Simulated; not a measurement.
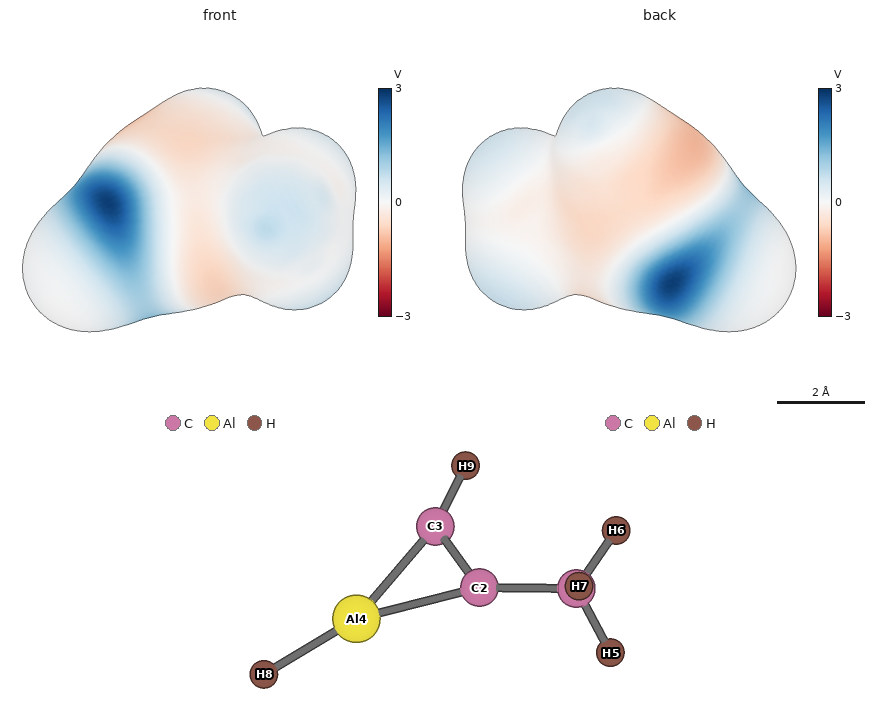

The picture shows: C$_{3}$H$_{5}$Al. The electrostatic potential painted on the density surface at 0.002 e/bohr³, seen from the front and from behind; the colour scale runs from red (negative) to blue (positive). The bare structure is drawn below in the same view.

Geometry: PBE0-D4/def2-TZVP.

Level of theory: RKS PBE0-D4/def2-TZVPP.

```yaml
atoms:
  - { symbol: C, position_ang: [0.1034, 1.1245, -0.8525] }
  - { symbol: C, position_ang: [0.1242, -0.1553, -0.1032] }
  - { symbol: C, position_ang: [-0.5983, -0.5418, 0.9934] }
  - { symbol: Al, position_ang: [0.5429, -1.8862, 0.4439] }
  - { symbol: H, position_ang: [-0.1525, 0.9510, -1.9018] }
  - { symbol: H, position_ang: [-0.6135, 1.8386, -0.4322] }
  - { symbol: H, position_ang: [1.0953, 1.5858, -0.8518] }
  - { symbol: H, position_ang: [1.2454, -3.2926, 0.4557] }
  - { symbol: H, position_ang: [-1.3432, 0.0548, 1.5219] }
```

Describe the electrostatic potential map.

The most negative region (about −0.9 V, or −21 kcal/mol for a unit charge) lies over C3, the most positive (about +2.8 V, or +65 kcal/mol for a unit charge) over Al4.

A run of the PBE0-D4/def2-TZVPP calculation behind this (9 atoms in its input) took 2.1 s (wall time) on 2 threads of Intel Xeon Platinum 8488C. Command: `dft run in.yaml --threads 2 --pin off --events-out ev --progress --plain --max-ram 4352MiB`. The host was shared with other jobs. The program was a development build.
